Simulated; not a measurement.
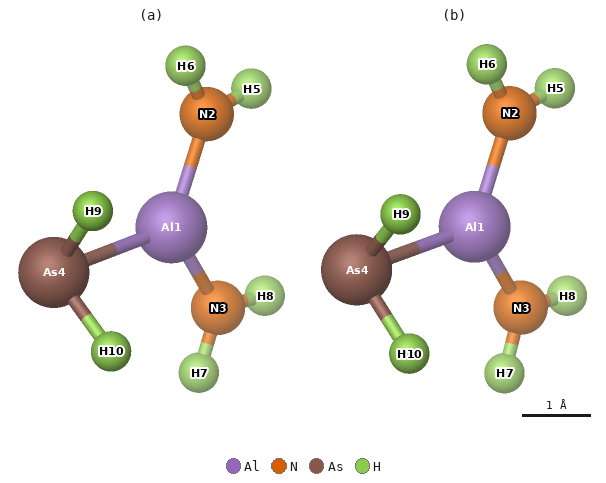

The structure of AlAsN2H6 before (left) and after (right) a relaxation, at one scale.

The picture is a ball-and-stick view, seen from a free direction.

It is one of the separated products of a reaction.

Method: RKS PBE0-D4/def2-TZVP.

Input
```yaml
crystal:
  periodic: [false, false, false]
  atoms:
    - {symbol: Al, position_ang: [0.297580, -0.016306, 0.689750]}
    - {symbol: N, position_ang: [0.872017, 1.527587, 1.332960]}
    - {symbol: N, position_ang: [-1.435374, -0.379748, 0.683744]}
    - {symbol: As, position_ang: [1.877029, -1.692802, -0.086670]}
    - {symbol: H, position_ang: [0.298203, 2.248333, 1.739255]}
    - {symbol: H, position_ang: [1.835784, 1.817203, 1.322875]}
    - {symbol: H, position_ang: [-1.825597, -1.254171, 0.373300]}
    - {symbol: H, position_ang: [-2.166941, 0.224526, 1.020863]}
    - {symbol: H, position_ang: [2.734691, -0.607333, -0.726479]}
    - {symbol: H, position_ang: [1.064026, -1.877336, -1.362920]}
basis:
  gaussian: {orbitals: def2-TZVP}
hamiltonian: {xc: pbe0, dispersion: d4}
relax: {f_tol: 0.005, max_steps: 200}
```

Run as
```bash
dft run in.yaml --threads 8 --pin off --events-out ev --progress --plain --max-ram 19148MiB
```

### Summarise the run.

H10 moves most after the best rigid fit: 0.099 Å. By element the largest moves are H 0.099 Å, As 0.040 Å, N 0.018 Å, Al 0.011 Å. The energy falls by 0.001 eV in 14 geometry steps. Largest force component: 0.062 eV/Å at the start, 0.0038 eV/Å at the end. The forces were under the threshold at step 5 (counted from 0), but the run went on from there. The run took 56 s on 8 threads of Intel Xeon @ 2.50GHz (shared host).
